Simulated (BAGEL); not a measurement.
**UHF/6-31G(d) (density fitting with qzvpp-jkfit, spherical functions) run of CH4Ga (SMILES [CH3][GaH])**

Aim: the vertical electron affinity of CH4Ga at UHF/6-31G* (density fitting with qzvpp-jkfit, spherical functions), from 2 runs. 

Program for the calculation: BAGEL 1.2.2.

6 further runs of the same task are left out: 5 that didn't finish, 1 set aside as unsound or not needed.

### 1 The molecule

The species is CH4Ga (6 atoms), meant as a doublet with charge 0. As SMILES, `[CH3][GaH]`. Geometry: relaxed at PBE0-D4/def2-TZVP.

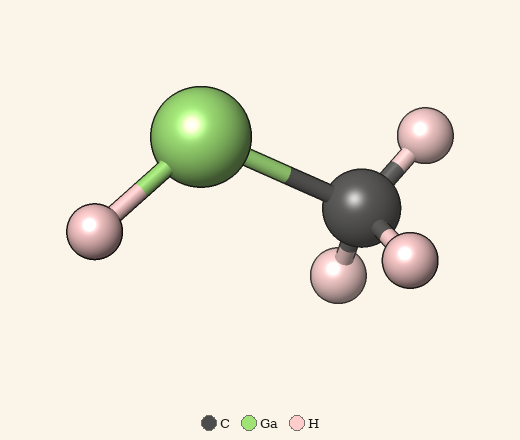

The structure, seen from a chosen angle (carbon dark grey, gallium green, hydrogen pink).

### 2 A single-point energy at UHF/6-31G(d) (density fitting with qzvpp-jkfit, spherical functions)

File job.json:

```json
{ "bagel": [

{
  "title": "molecule",
  "basis": "6-31gs.json",
  "df_basis": "qzvpp-jkfit",
  "angstrom": "true",
  "geometry": [
    { "atom": "C", "xyz": [      -0.029300,      -0.418300,      -0.518000 ] },
    { "atom": "Ga", "xyz": [       0.685700,       0.372600,       1.162100 ] },
    { "atom": "H", "xyz": [       0.574700,      -1.243100,      -0.892900 ] },
    { "atom": "H", "xyz": [      -1.046400,      -0.775600,      -0.328700 ] },
    { "atom": "H", "xyz": [      -0.085700,       0.364700,      -1.280300 ] },
    { "atom": "H", "xyz": [      -0.056900,       1.635600,       1.811600 ] }
  ]
},

{
  "title": "uhf",
  "nopen": 1
},

{
  "title": "print",
  "file": "orbitals.molden",
  "orbitals": "true"
}

]}
```

The basis set 6-31G* is read from a file made from the Basis Set Exchange's data (not shown).

The run is started by

```
$ BAGEL_NUM_THREADS=1 BAGEL job.json > job.out
```

What it wrote:

```text
* using 1 threads per process

  ===============================================================
  ===============================================================

  *** Geometry ***

  { "atom" : "C", "xyz" : [     -0.055369,     -0.790472,     -0.978878 ] },
  { "atom" : "Ga", "xyz" : [      1.295785,      0.704112,      2.196051 ] },
  { "atom" : "H", "xyz" : [      1.086026,     -2.349119,     -1.687336 ] },
  { "atom" : "H", "xyz" : [     -1.977409,     -1.465672,     -0.621153 ] },
  { "atom" : "H", "xyz" : [     -0.161950,      0.689183,     -2.419416 ] },
  { "atom" : "H", "xyz" : [     -0.107525,      3.090836,      3.423428 ] },

  Number of auxiliary basis functions:      413

  Since a DF basis is specified, we compute 2- and 3-index integrals:
    o Being stored without compression. Storage requirement is 0.010 GB

  Number of basis functions:       54
  Number of electrons      :       41

    * METHOD: MOLECULE                             0.16

  *** Open-shell HF ***

  === Nuclear Repulsion ===
    89.8710018499

      * DIIS with orbital gradients will be used.

  === UHF iteration (6-31gs.json) ===
      0      -1963.02629749          0.03165875           0.06
      1      -1963.09579168          0.01631626           0.06
      2      -1963.11018455          0.00933904           0.06
      3      -1963.11485903          0.00148259           0.06
      4      -1963.11542603          0.00076018           0.06
      5      -1963.11557074          0.00020918           0.06
      6      -1963.11561530          0.00005416           0.06
      7      -1963.11562307          0.00002276           0.06
      8      -1963.11562550          0.00000818           0.06
      9      -1963.11562580          0.00000271           0.06
     10      -1963.11562582          0.00000128           0.06
     11      -1963.11562582          0.00000077           0.06
     12      -1963.11562582          0.00000039           0.06
     13      -1963.11562582          0.00000017           0.06
     14      -1963.11562582          0.00000010           0.06
     15      -1963.11562582          0.00000003           0.06
     16      -1963.11562582          0.00000001           0.06
     17      -1963.11562582          0.00000001           0.06
    * SCF iteration converged.

    * S^2 (UHF) is 0.7548

    * Permanent dipole moment:
           (    0.015182,     0.138733,     0.176091) a.u.

    * METHOD: UHF                                  1.18

    * METHOD: PRINT                                0.01

  ===============================================================
```

Run time: 1.5 s. Hardware: 1 thread of Arm Neoverse V1, shared host.

### 3 The singlet anion

File hf.json:

```json
{ "bagel": [

{
  "title": "molecule",
  "basis": "6-31gs.json",
  "df_basis": "qzvpp-jkfit",
  "angstrom": true,
  "geometry": [
    { "atom": "C", "xyz": [      -0.029300,      -0.418300,      -0.518000 ] },
    { "atom": "Ga", "xyz": [       0.685700,       0.372600,       1.162100 ] },
    { "atom": "H", "xyz": [       0.574700,      -1.243100,      -0.892900 ] },
    { "atom": "H", "xyz": [      -1.046400,      -0.775600,      -0.328700 ] },
    { "atom": "H", "xyz": [      -0.085700,       0.364700,      -1.280300 ] },
    { "atom": "H", "xyz": [      -0.056900,       1.635600,       1.811600 ] }
  ]
},

{ "title": "hf", "charge": -1 },

{ "title": "print", "file": "orbitals.molden", "orbitals": true }

]}
```

The basis set 6-31G* is read from a file made from the Basis Set Exchange's data (not shown).

The run is started by

```
$ BAGEL_NUM_THREADS=1 BAGEL hf.json > hf.out
```

What it wrote:

```text
* using 1 threads per process

  ===============================================================
  ===============================================================

  *** Geometry ***

  { "atom" : "C", "xyz" : [     -0.055369,     -0.790472,     -0.978878 ] },
  { "atom" : "Ga", "xyz" : [      1.295785,      0.704112,      2.196051 ] },
  { "atom" : "H", "xyz" : [      1.086026,     -2.349119,     -1.687336 ] },
  { "atom" : "H", "xyz" : [     -1.977409,     -1.465672,     -0.621153 ] },
  { "atom" : "H", "xyz" : [     -0.161950,      0.689183,     -2.419416 ] },
  { "atom" : "H", "xyz" : [     -0.107525,      3.090836,      3.423428 ] },

  Number of auxiliary basis functions:      413

  Since a DF basis is specified, we compute 2- and 3-index integrals:
    o Being stored without compression. Storage requirement is 0.010 GB

  Number of basis functions:       54
  Number of electrons      :       41

    * METHOD: MOLECULE                             0.16

  *** RHF ***

  === Nuclear Repulsion ===
    89.8710018499

      * DIIS with orbital gradients will be used.

  === RHF iteration (6-31gs.json) ===
      0      -1962.98362071          0.01741448           0.03
      1      -1963.06569371          0.00846420           0.03
      2      -1963.08562299          0.00148544           0.03
      3      -1963.08794471          0.00051151           0.03
      4      -1963.08814722          0.00025599           0.03
      5      -1963.08822691          0.00006495           0.03
      6      -1963.08823486          0.00001454           0.03
      7      -1963.08823524          0.00000451           0.03
      8      -1963.08823528          0.00000129           0.03
      9      -1963.08823528          0.00000048           0.03
     10      -1963.08823528          0.00000022           0.03
     11      -1963.08823528          0.00000007           0.03
     12      -1963.08823528          0.00000002           0.03
     13      -1963.08823528          0.00000001           0.03
    * SCF iteration converged.

    * Permanent dipole moment:
           (    1.237096,    -0.171114,     1.144619) a.u.

    * METHOD: HF                                   0.55

    * METHOD: PRINT                                0.01

  ===============================================================
```

Wall time 0.84 s (1 thread of Arm Neoverse V1, shared host).

### 4 Summary of results

Level: UHF/6-31G* (density fitting with qzvpp-jkfit, spherical functions).

```
                                                            quantity           value
                                         doublet CH4Ga: total energy  -1963.11563 Eh
                                        doublet CH4Ga: dipole moment          0.57 D
                                                 doublet CH4Ga: ⟨S²⟩           0.755
                                         singlet anion: total energy  -1963.08824 Eh
                                          singlet anion: HOMO energy         0.04 eV
                                          singlet anion: LUMO energy         6.27 eV
singlet anion: HOMO–LUMO gap (to an unbound level, set by the basis)         6.24 eV
                   vertical electron affinity (to the singlet anion)       -0.745 eV
```

The anion lies 0.75 eV (71.9 kJ/mol) above the neutral: the electron isn't bound at this level, and such a value depends on the basis. Without diffuse functions anions come out too high. Hartree–Fock misses the correlation that binds many anions. The HOMO (singlet anion) lies at positive energy, 0.04 eV: the electron is unbound at this level or held by a compact basis; values depend on the basis.
